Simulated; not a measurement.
## Run report: YbP, density-of-states calculation (part 1 of 2)

YbP (Fm-3m, 2 atoms in the cell), computed with DFT PBE+U by linear response, scalar-relativistic, plane waves, PAW, spin-polarised.

It belongs to a series of runs on one base structure; here: U by linear-response.

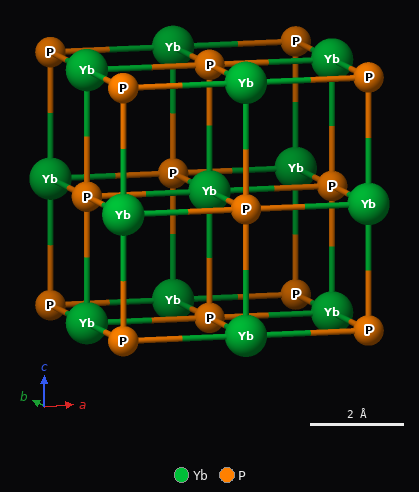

**Figure 1.** The structure as given in the input (ball-and-stick view of the cell 4 times as large as that of the calculation, set on its symmetry axes, seen slightly off an axis).

### Input file
```yaml
crystal:
  lattice:
    - [0.0, 2.7757514941, 2.7757514941]
    - [2.7757514941, 0.0, 2.7757514941]
    - [2.7757514941, 2.7757514941, 0.0]
  atoms:
    - { symbol: Yb, position: [0.5, 0.5, 0.5], spin: 1.0 }
    - { symbol: P, position: [0.0, 0.0, 0.0] }
basis:
  ecutwfc: 420
  ecutrho_ratio: 4
kpoints:
  mp_grid: { grid: [8, 8, 8] }
hamiltonian:
  xc: pbe
  hubbard:
    sites: [{ species: Yb, l: f, u_eff: linear-response }]
    lr: { qmesh: [2, 2, 2] }
    projectors: ortho-atomic
scf:
  occupations: { method: gaussian, width: 0.05 }
output:
  forces: true
  stress: true
  eigenvalues: true
  populations: true
  hubbard: { sites: [{ species: Yb, l: f }] }
  dos: { projected: true, de: 0.02 }
  write_density: true
  write_potential: true
  elf: true
  volumetric_format: npy
magnetization:
  spin_polarized: true
```

Hardware: 4 threads of Arm Neoverse V2, 24 GiB of memory available, shared host.

Launched with:
```bash
dft run input.yaml --threads 4 --pin off --max-ram 6144MiB --backend cpu --events-out ev --progress --plain --runs-dir out
```

### Output
```
Warning: output.stress: scf.convergence.dr2_threshold = 1e-7 eV (the SCF's general default) is looser than the 2e-10 eV advised for a printed stress (1e-10 eV for each atom of the cell: 2). What an SCF threshold leaves in a stress goes as its square root, and in the free energy as the threshold itself, and one threshold admits the most on a small cell: of the crystals measured, under no hybrid functional and no lock of the moments, on runs that ended without the residual-converged pass, on stresses that held no estimate of that error, the worst erred by over 100 MPa in a component at 1e-7 eV an atom and by under 5 at 1e-10. Set scf.convergence.dr2_threshold to 2e-10 eV or tighter. The threshold is an SCF's pass mark: one that does not reach it within its budget of iterations ends unconverged, or closes short of it on a stop that the run arms, and scf.convergence.dr2_threshold's page says what that costs each kind of run
Engine: dft, aarch64-unknown-linux-gnu
Pseudopotentials: kind: paw
Pseudopotential: Yb, paw, valence charge 24, recommended cutoff 420 eV (normal), Yb.paw
Pseudopotential: P, paw, valence charge 5, recommended cutoff 420 eV (normal), P.paw
Functional definition: PBE
  parameter kappa = 0.804
  parameter beta = 0.06672455060314922
  exchange = pbe_x(kappa = kappa, mu = beta*pi^2/3)
  correlation = pbe_c(beta = beta)
davidson cushion auto → off  (block headroom 4 ≥ Hubbard manifold empty extent 1; pin scf.eigensolver.cushion to override)
LR-U cycle 1: input U_eff = [0.000] eV
Crystal: 2 atoms, lattice volume = 42.773 Å³
Basis set: ecut = 420 eV, 869 PW (Γ), exchange–correlation on 54×54×54 points (8 copies of the dense FFT grid, shifted against one another)
Bands: 19, of which v1, the nominal top of the filled ones, is band 15 counted from 1 (14 counted from 0)
Symmetry: 48 space group operations
Space group: Fm-3m (ITA 225), of the structure as read, at distance tolerance 3.5e-5 Å
Magnetic group: BNS 225.116 (UNI 1618), of the structure as read, at distance tolerance 3.5e-5 Å
k-points: 29 of 512
Non-local potential: Yb, projectors of the file, l = 0: 3, l = 1: 2, l = 2: 2, l = 3: 3
Non-local potential: P, projectors of the file, l = 0: 2, l = 1: 2, l = 2: 2
PAW form: soft (Blöchl's): semilocal exchange-correlation on the pseudo side does not see the compensation charge
PAW one-centre angular grid: Yb, 590 points (default); XC on 64 Gauss nodes
PAW one-centre angular grid: P, 110 points (default); XC on 64 Gauss nodes
Initial density: superposition of atomic densities (chi_scale 0.1, normalization cell)
Starting moments: Σ|m| = 1 μB on 1 of 2 sites
Initial wavefunctions: pseudopotential atomic-orbital guess
Functional: x = pbe(κ = 0.804, μ = 0.2195149727645171), c = pbe(β = 0.06672455060314922)
iter 1 solved again at ethr=4.33e-2 eV; its pass at ethr=1.00e-1 eV (dr2=1.26e1 eV) is discarded
SCF iter   1: F=—  HF=-14554.515306 eV  |F-HF|=—  |Δ(HF+E_count)|=         —  Δρ=1.18e-1 (↑5.24e-2 ↓1.18e-1)  dr2=1.25e1  dr2_m=4.84e-1  M=1.144 μB ∫|m|=1.166 μB  β_m=1.00  ethr=4.33e-2  ⟨swp⟩=2.2  Hψ=5065  notcnv=0
preconditioner: auto → Kerker (q_TF=auto, 2.557 Å⁻¹)  [metal: Δε(μ)=0.004 eV  Ē_g=10.363 eV  σ=0.050 eV  W_gap=0.05  n_scr=14 (ndim 8)  ℏωp=29.5 eV  f_vac=0.000  D(μ)=19.35/eV (n_scr^D=530)]
spin=Collinear: Kerker preconditioning applied to the charge; magnetization (m = ρ↑ − ρ↓) channel mixes plain (no charge-response kernel on spin).
SCF iter   2: F=—  HF=-14555.069272 eV  |F-HF|=—  |Δ(HF+E_count)|=   5.54e-1  Δρ=1.44e-1 (↑2.68e-2 ↓1.44e-1)  dr2=4.96e0  dr2_m=2.68e0  M=0.066 μB ∫|m|=0.106 μB  β_m=0.30  ethr=4.30e-2  ⟨swp⟩=3.1  Hψ=2639  notcnv=0  defer=2
SCF iter   3: F=—  HF=-14553.222545 eV  |F-HF|=—  |Δ(HF+E_count)|=    1.85e0  Δρ=3.44e-2 (↑3.44e-2 ↓3.14e-2)  dr2=2.27e0  dr2_m=1.91e-3  M=0.830 μB ∫|m|=0.831 μB  β_m=0.30  ethr=1.71e-2  ⟨swp⟩=3.3  Hψ=2654  notcnv=0
SCF iter   4: F=—  HF=-14553.864562 eV  |F-HF|=—  |Δ(HF+E_count)|=   6.42e-1  Δρ=1.15e-1 (↑1.78e-2 ↓1.15e-1)  dr2=6.09e0  dr2_m=1.26e0  M=0.106 μB ∫|m|=0.117 μB  β_m=0.30  ethr=7.83e-3  ⟨swp⟩=4.1  Hψ=2814  notcnv=0
SCF iter   5: F=—  HF=-14553.089666 eV  |F-HF|=—  |Δ(HF+E_count)|=   7.75e-1  Δρ=5.38e-2 (↑8.95e-3 ↓5.38e-2)  dr2=8.79e-1  dr2_m=3.58e-1  M=0.202 μB ∫|m|=0.208 μB  β_m=0.30  ethr=7.83e-3  ⟨swp⟩=3.2  Hψ=2482  notcnv=0
iter 6 solved again at ethr=2.43e-5 eV; its pass at ethr=3.03e-3 eV (dr2=7.03e-3 eV) is discarded
SCF iter   6: F=—  HF=-14553.070470 eV  |F-HF|=—  |Δ(HF+E_count)|=   1.92e-2  Δρ=1.61e-2 (↑1.57e-2 ↓1.61e-2)  dr2=5.20e-3  dr2_m=9.82e-2  M=0.249 μB ∫|m|=0.252 μB  β_m=0.30  ethr=2.43e-5  ⟨swp⟩=5.1  Hψ=6255  notcnv=0  defer=5
eigensolver tolerance schedule: the retry pair's looser diagonalisation over-reported the residual by 0.35 of it (diagonalisation noise at 0.36 of the residual, at the tolerance the schedule requests for it); recorded, not acted on — ethr = c·dr2/N_el stays at c = 1.0e-1
SCF iter   7: F=—  HF=-14553.092641 eV  |F-HF|=—  |Δ(HF+E_count)|=   2.22e-2  Δρ=2.66e-2 (↑5.50e-3 ↓2.66e-2)  dr2=2.06e-1  dr2_m=9.78e-2  M=0.212 μB ∫|m|=0.212 μB  β_m=0.30  ethr=1.79e-5  ⟨swp⟩=4.1  Hψ=3544  notcnv=0  defer=1
SCF iter   8: F=—  HF=-14553.082173 eV  |F-HF|=—  |Δ(HF+E_count)|=   1.05e-2  Δρ=1.58e-2 (↑4.61e-3 ↓1.58e-2)  dr2=5.86e-2  dr2_m=3.98e-2  M=0.222 μB ∫|m|=0.223 μB  β_m=0.30  ethr=1.79e-5  ⟨swp⟩=2.8  Hψ=2225  notcnv=0  defer=1
SCF iter   9: F=—  HF=-14553.084727 eV  |F-HF|=—  |Δ(HF+E_count)|=   2.55e-3  Δρ=1.08e-2 (↑1.08e-2 ↓1.95e-3)  dr2=5.86e-2  dr2_m=8.57e-3  M=0.240 μB ∫|m|=0.241 μB  β_m=0.30  ethr=1.79e-5  ⟨swp⟩=4.3  Hψ=3704  notcnv=0  defer=2
SCF iter  10: F=—  HF=-14553.083106 eV  |F-HF|=—  |Δ(HF+E_count)|=   1.62e-3  Δρ=8.47e-3 (↑8.47e-3 ↓1.32e-3)  dr2=3.48e-2  dr2_m=5.56e-3  M=0.237 μB ∫|m|=0.237 μB  β_m=0.30  ethr=1.79e-5  ⟨swp⟩=2.0  Hψ=1935  notcnv=0
SCF iter  11: F=—  HF=-14553.080120 eV  |F-HF|=—  |Δ(HF+E_count)|=   2.99e-3  Δρ=4.31e-3 (↑4.31e-3 ↓3.26e-3)  dr2=4.67e-4  dr2_m=5.60e-3  M=0.230 μB ∫|m|=0.230 μB  β_m=0.30  ethr=1.79e-5  ⟨swp⟩=2.9  Hψ=2134  notcnv=0
Mixer restart at iter 11: flushing history
spin-set hold released at iteration 11 (site moments contracting): the magnetisation degrees of freedom join the quasi-Newton model from the next iteration; the mixer history was flushed
SCF iter  12: F=—  HF=-14553.080831 eV  |F-HF|=—  |Δ(HF+E_count)|=   7.11e-4  Δρ=4.91e-3 (↑2.08e-3 ↓4.91e-3)  dr2=3.16e-3  dr2_m=4.76e-3  M=0.222 μB ∫|m|=0.222 μB  β_m=0.30  ethr=1.61e-6  ⟨swp⟩=4.5  Hψ=3258  notcnv=0
SCF iter  13: F=—  HF=-14553.081258 eV  |F-HF|=—  |Δ(HF+E_count)|=   4.27e-4  Δρ=3.69e-3 (↑3.69e-3 ↓4.02e-4)  dr2=4.74e-3  dr2_m=1.51e-3  M=0.228 μB ∫|m|=0.228 μB  β_m=0.08  ethr=1.61e-6  ⟨swp⟩=4.3  Hψ=3155  notcnv=0
SCF iter  14: F=—  HF=-14553.080811 eV  |F-HF|=—  |Δ(HF+E_count)|=   4.46e-4  Δρ=2.06e-3 (↑2.06e-3 ↓1.49e-3)  dr2=1.29e-4  dr2_m=1.23e-3  M=0.222 μB ∫|m|=0.222 μB  β_m=0.37  ethr=1.61e-6  ⟨swp⟩=3.6  Hψ=2560  notcnv=0
SCF iter  15: F=—  HF=-14553.081210 eV  |F-HF|=—  |Δ(HF+E_count)|=   3.98e-4  Δρ=1.42e-3 (↑1.42e-3 ↓6.76e-4)  dr2=1.67e-3  dr2_m=5.47e-5  M=0.220 μB ∫|m|=0.220 μB  β_m=0.43  ethr=4.43e-7  ⟨swp⟩=3.6  Hψ=2752  notcnv=0
SCF iter  16: F=—  HF=-14553.080991 eV  |F-HF|=—  |Δ(HF+E_count)|=   2.18e-4  Δρ=4.38e-4 (↑4.38e-4 ↓8.35e-5)  dr2=7.41e-5  dr2_m=1.50e-5  M=0.213 μB ∫|m|=0.213 μB  β_m=0.63  ethr=4.43e-7  ⟨swp⟩=3.5  Hψ=2578  notcnv=0
SCF iter  17: F=—  HF=-14553.080987 eV  |F-HF|=—  |Δ(HF+E_count)|=   4.14e-6  Δρ=2.57e-4 (↑1.15e-4 ↓2.57e-4)  dr2=6.55e-5  dr2_m=2.48e-6  M=0.208 μB ∫|m|=0.208 μB  β_m=0.75  ethr=2.56e-7  ⟨swp⟩=3.5  Hψ=2399  notcnv=0
SCF iter  18: F=—  HF=-14553.080983 eV  |F-HF|=—  |Δ(HF+E_count)|=   3.99e-6  Δρ=1.04e-4 (↑8.02e-5 ↓1.04e-4)  dr2=1.63e-5  dr2_m=6.45e-8  M=0.208 μB ∫|m|=0.208 μB  β_m=0.58  ethr=2.26e-7  ⟨swp⟩=2.0  Hψ=1931  notcnv=0
SCF iter  19: F=—  HF=-14553.080982 eV  |F-HF|=—  |Δ(HF+E_count)|=   1.62e-6  Δρ=6.68e-6 (↑6.68e-6 ↓5.64e-6)  dr2=7.91e-8  dr2_m=1.59e-9  M=0.208 μB ∫|m|=0.208 μB  β_m=0.79  ethr=5.62e-8  ⟨swp⟩=2.0  Hψ=1931  notcnv=0
SCF iter  20: F=—  HF=-14553.080982 eV  |F-HF|=—  |Δ(HF+E_count)|=   2.29e-7  Δρ=2.80e-5 (↑1.62e-5 ↓2.80e-5)  dr2=6.83e-7  dr2_m=1.47e-8  M=0.208 μB ∫|m|=0.208 μB  β_m=0.79  ethr=2.73e-10  ⟨swp⟩=5.1  Hψ=3665  notcnv=0
SCF iter  21: F=—  HF=-14553.080982 eV  |F-HF|=—  |Δ(HF+E_count)|=   5.38e-8  Δρ=7.07e-6 (↑3.81e-6 ↓7.07e-6)  dr2=5.00e-8  dr2_m=1.21e-9  M=0.208 μB ∫|m|=0.208 μB  β_m=0.73  ethr=2.73e-10  ⟨swp⟩=3.4  Hψ=2417  notcnv=0
SCF iter  22: F=—  HF=-14553.080982 eV  |F-HF|=—  |Δ(HF+E_count)|=   2.61e-9  Δρ=2.50e-6 (↑1.29e-6 ↓2.50e-6)  dr2=6.31e-9  dr2_m=1.59e-10  M=0.208 μB ∫|m|=0.208 μB  β_m=0.87  ethr=1.72e-10  ⟨swp⟩=2.1  Hψ=1944  notcnv=0
SCF iter  23: F=—  HF=-14553.080982 eV  |F-HF|=—  |Δ(HF+E_count)|=  1.64e-11  Δρ=2.72e-7 (↑1.47e-7 ↓2.72e-7)  dr2=7.02e-11  dr2_m=2.67e-12  M=0.208 μB ∫|m|=0.208 μB  β_m=0.93  ethr=2.18e-11  ⟨swp⟩=3.7  Hψ=2084  notcnv=0
SCF iter  24: F=—  HF=-14553.080982 eV  |F-HF|=—  |Δ(HF+E_count)|=  2.26e-10  Δρ=1.39e-7 (↑4.68e-8 ↓1.39e-7)  dr2=9.08e-12  dr2_m=1.42e-12  M=0.208 μB ∫|m|=0.208 μB  β_m=0.83  ethr=1.00e-12  ⟨swp⟩=4.8  Hψ=3109  notcnv=0
SCF iter  25: F=-14553.080982 eV  HF=-14553.080982 eV  |F-HF|=1.82e-12  |Δ(HF+E_count)|=  5.46e-12  Δρ=3.62e-8 (↑3.62e-8 ↓3.61e-8)  dr2=1.38e-12  dr2_m=1.73e-14  M=0.208 μB ∫|m|=0.208 μB  ethr=1.00e-12  ⟨swp⟩=2.1  Hψ=1937  notcnv=0
SCF 1 converged in 25 iterations: F = -14553.080982 eV  dr2 = 1.38e-12
  greatest PAW one-centre occupation: 0.997 electrons in one spin orbital (limit 2), on the Yb atom at site 0 (counted from 0), in its partial waves of l = 0
LR-U reference ψ shed before the perturbed-orbit SCFs — 0.01 GiB of wavefunction and exchange-operator storage released
NSCF: frozen V_eff on 29 k-points
NSCF: frozen V_eff on 130 k-points
DFPT response loops at q = (0, 0, -0.5) (fractional): preconditioner auto → Kerker (q_TF=auto, 2.557 Å⁻¹) (partly filled bands, converged f_vac=0.000); β = 1.00, the filter's whole step (`scf.mixing.beta` (0.30) is not read by the response loops under this deck's `scf.mixing.preconditioner`; to damp them name `kerker` or `kerker_dos`, under which they read `scf.mixing.beta`, and type it under 1.00, their step now; both keys bind the ground state too); Broyden in place of MSR1
NSCF: frozen V_eff on 118 k-points
DFPT response loops at q = (0, -0.5, -0.5) (fractional): mixed as the last ones told, above
NSCF: frozen V_eff on 29 k-points
DFPT response loops at q = (0, 0, 0) (fractional): mixed as the last ones told, above
LR-U cycle 1: largest |computed − input| of the U and V asked for = 7.6315 eV
LR-U result after 1 cycle(s), on the 2×2×2 q mesh at shift [0, 0, 0]:
  orbit [0]: n₀ = 13.5230, χ₀ = -1.7110 eV⁻¹, χ = -0.1213 eV⁻¹, U = 7.631 eV (written back: yes)
  q = [0.0000, 0.0000, 0.0000], weight 0.1250: sites [0] shifted on 29 pairs of k-points with 19 bands, 8 passes, the loops' stops and last bands leave some 2.7e-5 eV⁻¹ in χ
  q = [0.0000, 0.0000, -0.5000], weight 0.5000: sites [0] shifted on 65 pairs of k-points with 19 bands, 10 passes, the loops' stops and last bands leave some 4.2e-5 eV⁻¹ in χ
  q = [0.0000, -0.5000, -0.5000], weight 0.3750: sites [0] shifted on 59 pairs of k-points with 19 bands, 10 passes, the loops' stops and last bands leave some 4.3e-5 eV⁻¹ in χ
iter 1 solved again at ethr=1.68e-3 eV; its pass at ethr=3.10e-3 eV (dr2=4.88e-1 eV) is discarded
```

The run behind this (2 atoms in its input) needed 19 s on 4 threads of Arm Neoverse V2. The machine was shared, so the time is rough. The program was a development build.
